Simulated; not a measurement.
## 1T-BiSeBr bilayer (like faces together) in a perpendicular field

What dipole does a perpendicular field induce in the 1T-BiSeBr bilayer (like faces together), and does the gap follow? A positive field points along +c.

Program: an electronic-structure code. Level of theory: plane-wave DFT, LDA, built-in PAW, in the first sound run; inputs show where later runs differ. Results are calculated unless marked as measured.

**1. The starting structure**

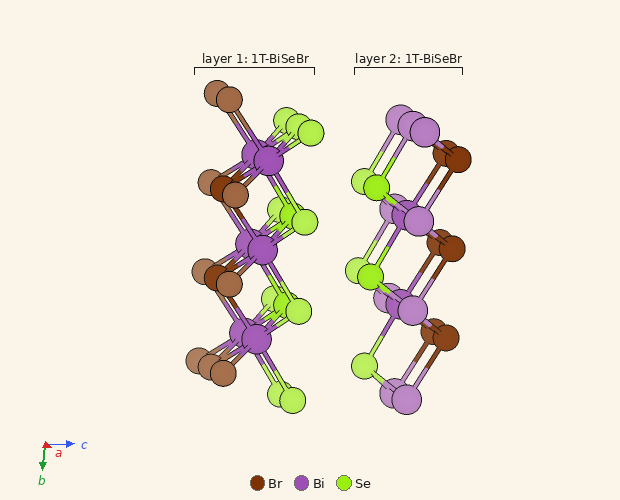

The starting structure, seen from the side, with the c axis across the page (bromine brown, bismuth purple, selenium green). 1×2×1 cells are drawn. Some periodic images of atoms are drawn too.

The cell holds 6 atoms: 2 Br, 2 Bi and 2 Se. Cell: a = 4.220 Å, b = 4.220 Å, c = 49.210 Å, α = 90.0°, β = 90.0°, γ = 120.0°. Regions: layer 1: 1T-BiSeBr, 3 atoms (1 Br, 1 Bi and 1 Se); layer 2: 1T-BiSeBr, 3 atoms (1 Br, 1 Bi and 1 Se). Vacuum lies along c.

**2. Relaxing the slab**

The starting cell is a guess, so the in-plane lattice and the atoms are relaxed first, with the slab cut off from its images along the normal.

input.yaml reads:

```yaml
crystal:
  lattice:
    - [4.22, 0.0, 0.0]
    - [-2.11, 3.654627204, 0.0]
    - [0.0, 0.0, 49.2102558455]
  atoms:
    - { symbol: Br, position: [0.6666666667, 0.3333333333, 0.4074353944] }
    - { symbol: Bi, position: [0.0, 0.0, 0.4392644707] }
    - { symbol: Se, position: [0.3333333333, 0.6666666667, 0.4685025007] }
    - { symbol: Br, position: [0.0, 0.0, 0.5925646056] }
    - { symbol: Bi, position: [0.3333333333, 0.6666666667, 0.5607355293] }
    - { symbol: Se, position: [0.6666666667, 0.3333333333, 0.5314974993] }
  periodic: [true, true, false]
kpoints:
  mp_grid: { grid: [12, 12, 1] }
hamiltonian:
  xc: lda
scf:
  occupations: { method: fermi_dirac, width: 0.05 }
  convergence: { dr2_threshold: 1.0e-09 }
relax:
  f_tol: 0.004
  max_steps: 90
  cell: {}
output:
  write_potential: true
  write_density: true
  volumetric_format: npy
```

Run with:

```console
$ dft run input.yaml --threads 4 --pin off --max-ram 12288MiB --backend cpu --events-out ev --progress --plain --runs-dir out
```

Numbers of over 12 decimals in the logs are rounded to 6 here.

What it wrote:

```text
Warning: relax.cell: scf.convergence.dr2_threshold = 1e-9 eV is looser than the 1.64292692679e-10 eV advised for a relaxation that steers and ends on the stress (1e-10 eV for each atom of the cell: 6, times the square of relax.cell.stress_2d_tol = 0.05 N/m over 19.1 Å (the atoms' height at the walk's start and 5 Å past either face), 2.616e-2 GPa, over a crystal's default 0.05). What an SCF threshold leaves in a stress goes as its square root, and in the free energy as the threshold itself, and one threshold admits the most on a small cell: [figures from the program's tests cut] Set scf.convergence.dr2_threshold to 1.64292692679e-10 eV or tighter. [rest of the remark cut]
Engine: dft, aarch64-unknown-linux-gnu
Pseudopotentials: kind: paw
Pseudopotential: Br, paw, valence charge 7, recommended cutoff 420 eV (normal), Br.paw
Pseudopotential: Bi, paw, valence charge 15, recommended cutoff 420 eV (normal), Bi.paw
Pseudopotential: Se, paw, valence charge 16, recommended cutoff 420 eV (normal), Se.paw
Functional definition: SPW92
  exchange = slater_x
  correlation = pw_c
Crystal: 6 atoms, lattice volume = 758.946 Å³
Basis set: ecut = 420 eV, 14763 PW (Γ)
Bands: 46, of which v1, the nominal top of the filled ones, is band 38 counted from 1 (37 counted from 0)
Symmetry: 6 space group operations
Space group: P3m1 (ITA 156), of the structure as read, at distance tolerance 9.1e-5 Å
k-points: 19 of 144 (time reversal used)
Non-local potential: Br, projectors of the file, l = 0: 2, l = 1: 2, l = 2: 2
Non-local potential: Bi, projectors of the file, l = 0: 2, l = 1: 2, l = 2: 2, l = 3: 2
Non-local potential: Se, projectors of the file, l = 0: 2, l = 1: 2, l = 2: 3, l = 3: 1
PAW form: soft (Blöchl's): semilocal exchange-correlation on the pseudo side does not see the compensation charge
PAW frozen core: Br, regenerated for the run's functional, and the local potential with it (the file was generated under x = pbe(κ = 0.804, μ = 0.219515), c = pbe(β = 0.066725))
PAW frozen core: Bi, regenerated for the run's functional, and the local potential with it (the file was generated under x = pbe(κ = 0.804, μ = 0.219515), c = pbe(β = 0.066725))
PAW frozen core: Se, regenerated for the run's functional, and the local potential with it (the file was generated under x = pbe(κ = 0.804, μ = 0.219515), c = pbe(β = 0.066725))
PAW one-centre angular grid: Br, 110 points (default); XC on 64 Gauss nodes
PAW one-centre angular grid: Bi, 590 points (default); XC on 64 Gauss nodes
PAW one-centre angular grid: Se, 590 points (default); XC on 64 Gauss nodes
Initial density: superposition of atomic densities (neutral atoms: chi_scale 0, normalization atom), corrected by the library's trained network
Initial wavefunctions: pseudopotential atomic-orbital guess
Functional: x = slater, c = lda
SCF iter   1: F=—  HF=-40328.561126 eV  |F-HF|=—  |Δ(HF+E_count)|=         —  Δρ=2.22e-3  dr2=4.58e-2  ethr=1.77e-3  ⟨swp⟩=19.4  Hψ=6000  notcnv=0  defer=4
preconditioner: auto → Resta (q_TF=auto, 1.859 Å⁻¹)  ε∞=1.7  [insulator: Δε(μ)=0.522 eV  Ē_g=9.634 eV  σ=0.050 eV  W_gap=0.99  n_scr=94 (ndim 8)  ℏωp=8.1 eV  f_vac=0.745  D(μ)=0.01/eV (n_scr^D=0)  ε∞_Penn≈1.7  vacuum switching on, ρ_ref=6.7e-3 e/Å³]
SCF iter   2: F=—  HF=-40328.554909 eV  |F-HF|=—  |Δ(HF+E_count)|=   6.22e-3  Δρ=1.23e-3  dr2=4.01e-2  ethr=6.02e-5  ⟨swp⟩=3.4  Hψ=1994  notcnv=0  defer=38
SCF iter   3: F=—  HF=-40328.555376 eV  |F-HF|=—  |Δ(HF+E_count)|=   4.67e-4  Δρ=1.03e-3  dr2=4.65e-2  ethr=5.27e-5  ⟨swp⟩=2.5  Hψ=1153  notcnv=0  defer=38
SCF iter   4: F=—  HF=-40328.550657 eV  |F-HF|=—  |Δ(HF+E_count)|=   4.72e-3  Δρ=2.93e-4  dr2=4.66e-4  ethr=5.27e-5  ⟨swp⟩=2.1  Hψ=1078  notcnv=0  defer=38
SCF iter   5: F=—  HF=-40328.550744 eV  |F-HF|=—  |Δ(HF+E_count)|=   8.79e-5  Δρ=9.87e-5  dr2=4.08e-4  ethr=6.13e-7  ⟨swp⟩=3.1  Hψ=1636  notcnv=0  defer=38
SCF iter   6: F=—  HF=-40328.550710 eV  |F-HF|=—  |Δ(HF+E_count)|=   3.45e-5  Δρ=6.14e-5  dr2=6.52e-5  ethr=5.36e-7  ⟨swp⟩=1.9  Hψ=971  notcnv=0  defer=38
SCF iter   7: F=—  HF=-40328.550711 eV  |F-HF|=—  |Δ(HF+E_count)|=   1.30e-6  Δρ=2.07e-5  dr2=5.51e-6  ethr=8.58e-8  ⟨swp⟩=2.6  Hψ=1433  notcnv=0  defer=38
SCF iter   8: F=—  HF=-40328.550410 eV  |F-HF|=—  |Δ(HF+E_count)|=   3.02e-4  Δρ=8.59e-6  dr2=9.40e-7  ethr=7.25e-9  ⟨swp⟩=2.6  Hψ=1427  notcnv=0  defer=38
SCF iter   9: F=—  HF=-40328.550410 eV  |F-HF|=—  |Δ(HF+E_count)|=   5.39e-7  Δρ=1.55e-6  dr2=2.41e-8  ethr=1.24e-9  ⟨swp⟩=2.3  Hψ=1418  notcnv=0  defer=38
SCF iter  10: F=—  HF=-40328.550410 eV  |F-HF|=—  |Δ(HF+E_count)|=   3.20e-8  Δρ=5.11e-7  dr2=3.98e-9  ethr=3.17e-11  ⟨swp⟩=3.1  Hψ=1858  notcnv=0  defer=38
SCF iter  11: F=-40328.550410 eV  HF=-40328.550410 eV  |F-HF|=1.09e-10  |Δ(HF+E_count)|=  6.04e-10  Δρ=1.36e-7  dr2=2.46e-10  ethr=1.32e-12  ⟨swp⟩=12.1  Hψ=6858  notcnv=0
SCF 1 converged in 11 iterations: F = -40328.550410 eV  dr2 = 2.46e-10
  greatest PAW one-centre occupation: 1.000 electrons in one spin orbital (limit 2), on the Se atom at site 2 (counted from 0), in its partial waves of l = 2
relax step   1: F+E_penalty+E_count = -40328.55041016 eV  Δ(F+E_penalty+E_count) = +0.000e0 eV  max|allowed force component| = 1.084e0 eV/Å  Δτ_max = 0.0000 Å  P = +1.116 N/m  Ω = 758.946 Å³  fix = [c, alpha, beta]  reactions: c +0.000 N/m  (11 SCF iters, accepted)
Crystal: 6 atoms, lattice volume = 750.978 Å³
Basis set: ecut = 420 eV, 14439 PW (Γ)
Initial density: handed on by an earlier stage of this run
Initial wavefunctions: those handed on with the density
iter 1 solved again at ethr=8.74e-4 eV; its pass at ethr=3.10e-3 eV (dr2=6.64e-1 eV) is discarded
SCF iter   1: F=—  HF=-40328.951923 eV  |F-HF|=—  |Δ(HF+E_count)|=         —  Δρ=3.31e-3  dr2=6.67e-1  ethr=8.74e-4  ⟨swp⟩=1.9  Hψ=5114  notcnv=0
preconditioner: auto → Resta (q_TF=auto, 1.862 Å⁻¹)  ε∞=1.8  [insulator: Δε(μ)=0.684 eV  Ē_g=9.334 eV  σ=0.050 eV  W_gap=1.00  n_scr=94 (ndim 8)  ℏωp=8.1 eV  f_vac=0.738  D(μ)=0.00/eV (n_scr^D=0)  ε∞_Penn≈1.8  vacuum switching on, ρ_ref=6.3e-3 e/Å³]
SCF iter   2: F=—  HF=-40329.092495 eV  |F-HF|=—  |Δ(HF+E_count)|=   1.41e-1  Δρ=6.08e-3  dr2=2.38e0  ethr=8.74e-4  ⟨swp⟩=5.8  Hψ=2054  notcnv=0  defer=14  recentre
SCF iter   3: F=—  HF=-40328.874036 eV  |F-HF|=—  |Δ(HF+E_count)|=   2.18e-1  Δρ=1.66e-3  dr2=8.07e-2  ethr=8.74e-4  ⟨swp⟩=3.9  Hψ=1490  notcnv=0  defer=38
SCF iter   4: F=—  HF=-40328.860120 eV  |F-HF|=—  |Δ(HF+E_count)|=   1.39e-2  Δρ=4.87e-4  dr2=2.87e-3  ethr=1.06e-4  ⟨swp⟩=2.9  Hψ=1435  notcnv=0  defer=38
[...]
SCF iter  10: F=—  HF=-40328.926165 eV  |F-HF|=—  |Δ(HF+E_count)|=  7.49e-10  Δρ=5.07e-7  dr2=3.65e-9  ethr=2.52e-11  ⟨swp⟩=3.3  Hψ=1699  notcnv=0  defer=8
SCF iter  11: F=-40328.926165 eV  HF=-40328.926165 eV  |F-HF|=2.69e-10  |Δ(HF+E_count)|=  3.42e-10  Δρ=2.04e-7  dr2=2.73e-10  ethr=1.32e-12  ⟨swp⟩=11.7  Hψ=6683  notcnv=0
SCF 3 converged in 11 iterations: F = -40328.926165 eV  dr2 = 2.73e-10
relax step   3: F+E_penalty+E_count = -40328.92616463 eV  Δ(F+E_penalty+E_count) = -6.681e-2 eV  max|allowed force component| = 1.256e-1 eV/Å  Δτ_max = 0.1506 Å  P = -1.019 N/m  Ω = 724.837 Å³  energy of the carried Pulay correction = +1.479e-3 eV  fix = [c, alpha, beta]  reactions: c -0.000 N/m  (11 SCF iters, accepted)
[...]
relax step   4: F+E_penalty+E_count = -40328.94496746 eV  Δ(F+E_penalty+E_count) = -1.880e-2 eV  max|allowed force component| = 8.360e-2 eV/Å  Δτ_max = 0.1034 Å  P = -0.210 N/m  Ω = 711.828 Å³  energy of the carried Pulay correction = +2.061e-3 eV  fix = [c, alpha, beta]  reactions: c -0.000 N/m  (11 SCF iters, accepted)
[...]
relax step   5: F+E_penalty+E_count = -40328.94643141 eV  Δ(F+E_penalty+E_count) = -1.464e-3 eV  max|allowed force component| = 4.425e-2 eV/Å  Δτ_max = 0.0251 Å  P = +0.072 N/m  Ω = 707.268 Å³  energy of the carried Pulay correction = +2.267e-3 eV  fix = [c, alpha, beta]  reactions: c +0.000 N/m  (10 SCF iters, accepted)
[...]
relax step   6: F+E_penalty+E_count = -40328.94658272 eV  Δ(F+E_penalty+E_count) = -1.513e-4 eV  max|allowed force component| = 1.010e-2 eV/Å  Δτ_max = 0.0041 Å  P = -0.001 N/m  Ω = 707.090 Å³  energy of the carried Pulay correction = +2.275e-3 eV  fix = [c, alpha, beta]  reactions: c -0.000 N/m  (8 SCF iters, accepted)
[...]
relax step   7: F+E_penalty+E_count = -40328.94658211 eV  Δ(F+E_penalty+E_count) = +6.117e-7 eV  max|allowed force component| = 2.723e-4 eV/Å  Δτ_max = 0.0016 Å  P = +0.002 N/m  Ω = 707.341 Å³  energy of the carried Pulay correction = +2.264e-3 eV  fix = [c, alpha, beta]  reactions: c +0.000 N/m  (7 SCF iters, accepted)
Initial wavefunctions: pseudopotential atomic-orbital guess (no wavefunctions were taken with the density)
iter 1 solved again at ethr=1.21e-6 eV; its pass at ethr=3.10e-3 eV (dr2=9.17e-4 eV) is discarded
SCF iter   1: F=—  HF=-40328.944331 eV  |F-HF|=—  |Δ(HF+E_count)|=         —  Δρ=3.84e-5  dr2=1.64e-6  ethr=1.21e-6  ⟨swp⟩=5.5  Hψ=9265  notcnv=0
eigensolver tolerance schedule: the retry pair's looser diagonalisation over-reported the residual by 559.33 of it (diagonalisation noise at 0.28 of the residual, at the tolerance the schedule requests for it); recorded, not acted on — ethr = c·dr2/N_el stays at c = 1.0e-1
SCF iter   2: F=—  HF=-40328.944382 eV  |F-HF|=—  |Δ(HF+E_count)|=   5.17e-5  Δρ=1.97e-5  dr2=4.63e-7  ethr=2.15e-9  ⟨swp⟩=4.6  Hψ=2440  notcnv=0
SCF iter   3: F=—  HF=-40328.944383 eV  |F-HF|=—  |Δ(HF+E_count)|=   2.42e-7  Δρ=4.69e-6  dr2=7.14e-7  ethr=6.09e-10  ⟨swp⟩=3.1  Hψ=1591  notcnv=0
SCF iter   4: F=—  HF=-40328.944383 eV  |F-HF|=—  |Δ(HF+E_count)|=   1.78e-8  Δρ=3.66e-6  dr2=5.16e-7  ethr=6.09e-10  ⟨swp⟩=2.4  Hψ=1085  notcnv=0
SCF iter   5: F=—  HF=-40328.944383 eV  |F-HF|=—  |Δ(HF+E_count)|=   3.01e-8  Δρ=1.79e-6  dr2=7.73e-8  ethr=6.09e-10  ⟨swp⟩=1.3  Hψ=936  notcnv=0
SCF iter   6: F=—  HF=-40328.944383 eV  |F-HF|=—  |Δ(HF+E_count)|=   3.21e-9  Δρ=6.33e-7  dr2=1.48e-8  ethr=1.02e-10  ⟨swp⟩=1.9  Hψ=1055  notcnv=0
SCF iter   7: F=-40328.944383 eV  HF=-40328.944383 eV  |F-HF|=2.69e-10  |Δ(HF+E_count)|=   1.40e-9  Δρ=2.01e-7  dr2=3.08e-10  ethr=1.32e-12  ⟨swp⟩=15.3  Hψ=7679  notcnv=0
SCF 8 converged in 7 iterations: F = -40328.944383 eV  dr2 = 3.08e-10
relax step   8: F+E_penalty+E_count = -40328.94438253 eV  Δ(F+E_penalty+E_count) = +2.200e-3 eV  max|allowed force component| = 4.658e-4 eV/Å  Δτ_max = 0.0000 Å  P = -0.001 N/m  Ω = 707.341 Å³  fix = [c, alpha, beta]  reactions: c -0.000 N/m  stress off target by 8.93e-4 N/m on what of the cell is left free  SCF on the basis re-selected at this cell (its energy is not comparable with the rows above)  (7 SCF iters)
basis re-selected at this cell: Δ(F+E_penalty+E_count) = +2.200e-3 eV, ΔP = -0.003 N/m vs the last step (what re-selecting the basis moved, of the pressure what is left beyond the Pulay correction that the steps carried, after the strain that the cell walked since its last selection, with what the two solves' SCF thresholds leave and, on support functions, any second-order correction that the steps lacked; it is no m [...]
WARN: The output density's exchange-correlation potential varies sharply where the density is thin. Do not read a vacuum level from v_tot or v_xc, or from such a field of the output density. On a cell that repeats whose density bears no net charge and no dipole along the vacuum's axis use v_es (v_loc + v_h of the components); under efield.dipole_correction with no amplitude use v_es + v_field, which holds any externa [...]
SCF converged after 7 iterations
Free energy (F): -40328.944383 eV
Harris-Foulkes:  -40328.944383 eV  (|F-HF|=2.69e-10)
Internal energy: -40328.944381 eV  (E = F + TS)
E sigma→0 (E₀):  -40328.944382 eV
Entropy (-TS):   -0.000002 eV (-0.000 meV/atom)
Fermi energy:    -5.562629 eV
--- Per-component energies (eV) ---
  E_band       = -2074.284323
  E_kinetic    = 1110.129365
  E_local      = -334483.573720  (includes V_loc(G=0)·N_el)
  E_nonlocal   = 97.217660
  E_hartree    = 166037.019046
  E_xc         = -1032.082517
  E_vxc        = -697.492610  (∫ρ·V_xc dr)
  E_paw        = -28679.801235  (= ΣΔE_a)
  E_vpaw       = -174.601614  (= ΣTr[D̂ρ^β])
  E_aug_tail   = -0.002234  (compensation charges beyond the density's cutoff)
  E_ewald      = 156617.311277
  E_core_change = 4.837977  (= ΣΔE_core)
  E_smearing   = -0.000002  (= −TS)
  E_closure    = 0.000000  (closes the sum)
  Σ components = -40328.944383   (vs F -40328.944383, Δ=0.00e0)
--- Forces (eV/Å), atoms counted from 1 ---
  atom   1  Br     0.00000000     0.00000000    -0.00009607
  atom   2  Bi     0.00000000     0.00000000    -0.00038664
  atom   3  Se     0.00000000    -0.00000000     0.00034932
  atom   4  Br     0.00000000     0.00000000    -0.00021386
  atom   5  Bi     0.00000000     0.00000000     0.00008311
  atom   6  Se    -0.00000000    -0.00000000    -0.00043487
  max |Σ_I F_I| component: 6.99e-4 eV/Å
--- 2D stress c σ (N/m, compression-positive) ---
       -0.000893      -0.000000      -0.000000
       -0.000000      -0.000893       0.000000
       -0.000000       0.000000      -0.000000
  P = ½ c Tr σ = -0.0009 N/m
--- Band table (eV; the first three rows and the last of 19) ---
  k-point 0: bands = [... 34 lower, -7.5063, -7.2340, -7.2340, -6.0473, -5.1065, -4.8978, -3.8009, -3.8009, ... 4 higher]
  k-point 1: bands = [... 34 lower, -7.5339, -7.2510, -6.9264, -6.1480, -4.7721, -4.6566, -3.7666, -3.6942, ... 4 higher]
  k-point 2: bands = [... 34 lower, -7.5071, -7.3085, -6.6913, -6.4820, -4.4989, -4.1989, -3.4868, -3.4520, ... 4 higher]
  k-point 18: bands = [... 34 lower, -8.1396, -7.6813, -7.0561, -6.8593, -3.5224, -3.3793, -2.9270, -2.4416, ... 4 higher]
  the weakly bound empty levels are not read free of the cell's end (no_gap_told)
--- Relaxed structure (7 steps of the walk, 7 accepted, 1 SCFs on fresh bases) ---
  F+E_penalty+E_count = -40328.94438253 eV   max|allowed force component| = 4.658e-4 eV/Å   (the final SCF, on the basis selected at the relaxed cell)
  cell:  # Å, volume = 707.3406 Å³
    - [4.074001, 0, 0]
    - [-2.037001, 3.528189, 0]
    - [0, 0, 49.2102558455]
  atoms:
    - { symbol: Br, position: [0.666667, 0.333333, 0.403266] }
    - { symbol: Bi, position: [3.3260257593497293e-18, 0, 0.441489] }
    - { symbol: Se, position: [0.333333, 0.666667, 0.473180] }
    - { symbol: Br, position: [6.157408933027471e-18, 0, 0.596683] }
    - { symbol: Bi, position: [0.333333, 0.666667, 0.558518] }
    - { symbol: Se, position: [0.666667, 0.333333, 0.526863] }
```

The job ended after 2.7 min (4 threads of Arm Neoverse V2, shared host; peak memory 1.3 GiB).

The steps of the relaxation:

```tsv
step	energy less that of the first step (eV)	largest force component (eV/Å)	volume (Å³)
1	0.0000	1.0835	758.95
2	-0.3089	0.2009	750.98
3	-0.3758	0.1256	724.84
4	-0.3946	0.0836	711.83
5	-0.3960	0.0442	707.27
6	-0.3962	0.0101	707.09
7	-0.3962	0.0003	707.34
8*	-0.3940	0.0005	707.34
```

Relaxation steps marked * repeat the geometry before them on a plane-wave basis chosen anew for their cell, so energy and pressure can jump there.

The run keeps the 6 symmetry operations that it works with, so distortions that break them were not tested.

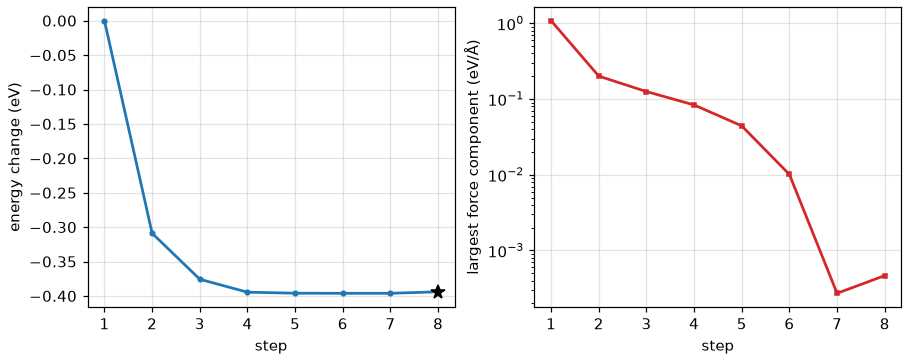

Energy and largest force along the relaxation. Stars mark steps on a basis chosen anew.

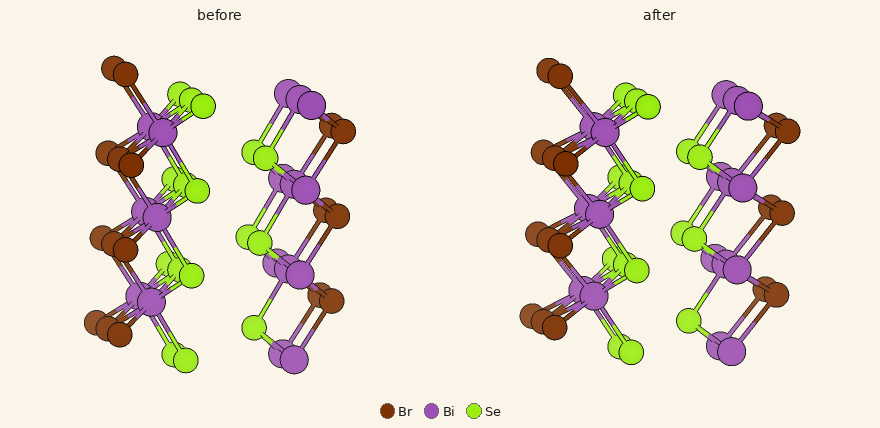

The structure before and after the relaxation, drawn at the same scale.

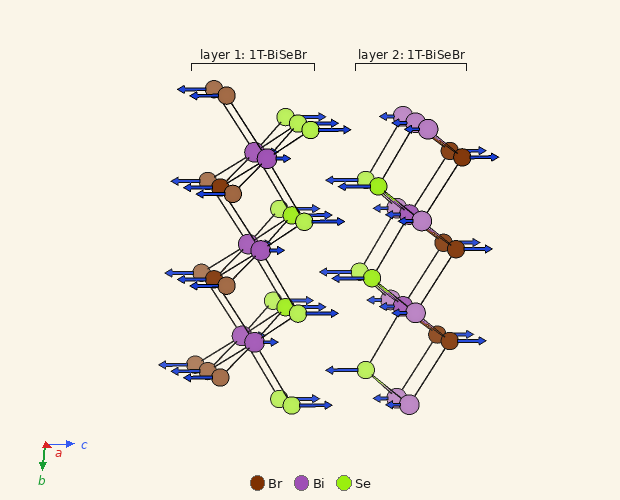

Displacements in the relaxation, exaggerated, measured against the changing cell; the longest in the cell stands for 0.23 Å. 1×2×1 cells are drawn. Some periodic images of atoms are drawn too.

```tsv
cell as run	before	after	change
a (Å)	4.220	4.074	-3.5 %
b (Å)	4.220	4.074	-3.5 %
```

The atoms that moved most (Å, along periodic axes as changes of fractional coordinates times the final cell, across vacuum about the mean position):

```tsv
atom	dx	dy	dz	length
Se3	0.000	0.000	0.230	0.230
Se6	0.000	0.000	-0.228	0.228
Br1	0.000	0.000	-0.205	0.205
Br4	0.000	0.000	0.203	0.203
Bi2	0.000	0.000	0.109	0.109
Bi5	0.000	0.000	-0.109	0.109
```

Final coordinates:

```xyz
6
Lattice="4.0740 0.0000 0.0000 -2.0370 3.5282 0.0000 0.0000 0.0000 49.2103" Properties=species:S:1:pos:R:3
Br    2.0370    1.1761   19.8448
Bi    0.0000    0.0000   21.7258
Se    0.0000    2.3521   23.2853
Br    0.0000    0.0000   29.3629
Bi    0.0000    2.3521   27.4848
Se    2.0370    1.1761   25.9271
```

The lattice constant a goes from 4.220 to 4.074 Å.

(Part 1 of 4 ends here.)

[Logs are printed without paths, hosts, clocks, repeated set-up lines and the standing remarks that a program may print on its own settings, such as how far it seeks lower states.]

[Hosts, paths, dates, database ids (printed as entryN), source tags and the programs' standing remarks are cut or masked in the printed files.]

[Maps of the electrostatic potential energy from the program leave out the sawtooth potential of an applied field or a dipole correction, so their vacuum need not be flat; planar profiles and work functions include it.]
